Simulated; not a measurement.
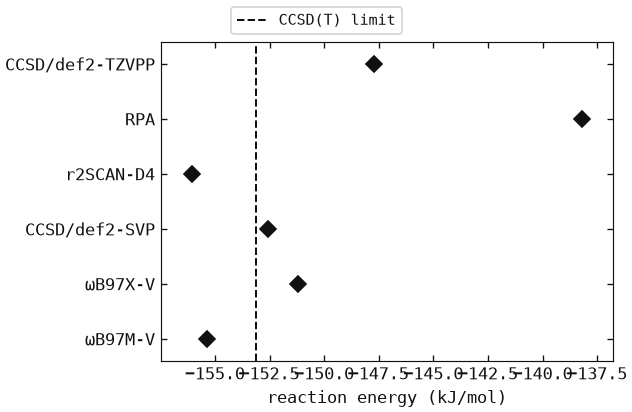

Electronic reaction energy of Si₂H₅OCl (O[SiH]([SiH3])Cl) + C₂H₇BrSi ([SiH3]CCBr) → Si₂H₄OBrCl (O[Si]([SiH3])(Cl)Br) + C₂H₈Si (CC[SiH3]) (SMILES in brackets) at several levels (functionals in def2-TZVPP unless a basis is named), isolated molecules at PBE0-D4 triple-zeta geometries, minima by their frequencies, no zero-point or thermal terms. The line is frozen-core CCSD(T) at the basis limit (MP2 extrapolated from triple and quadruple zeta, plus CCSD(T) less MP2 in a smaller set). RPA holds a correlation term that converges slowly with the basis, so part of the distance to the limit is basis error. The distance of CCSD/def2-TZVPP and CCSD/def2-SVP to the limit includes basis error. The limit lies 5.8 kJ/mol from CCSD(T)/def2-TZVPP, so the line itself is uncertain by a part of that.

Q: What do zero-point energy and temperature add?

A: Zero-point change 4.9 kJ/mol; at 298.15 K and 1 bar the CCSD(T) limit plus thermal terms gives an enthalpy of reaction of −147.0 and a free energy of −146.7 kJ/mol (harmonic PBE0-D4 modes, ideal gas).

Q: Give the values.

A:
```csv
level,kJ/mol,less CCSD(T) limit
CCSD/def2-TZVPP,−147.7,5.4
RPA,−138.2,14.9
r2SCAN-D4,−156.0,−2.9
CCSD/def2-SVP,−152.6,0.5
ωB97X-V,−151.2,1.9
ωB97M-V,−155.4,−2.2
CCSD(T) limit,−153.1,0.0
```

Caveats: no scalar relativity up to krypton; outer-core shells are correlated without core-valence functions, which makes the correlated values less sure; one conformer of each flexible molecule.
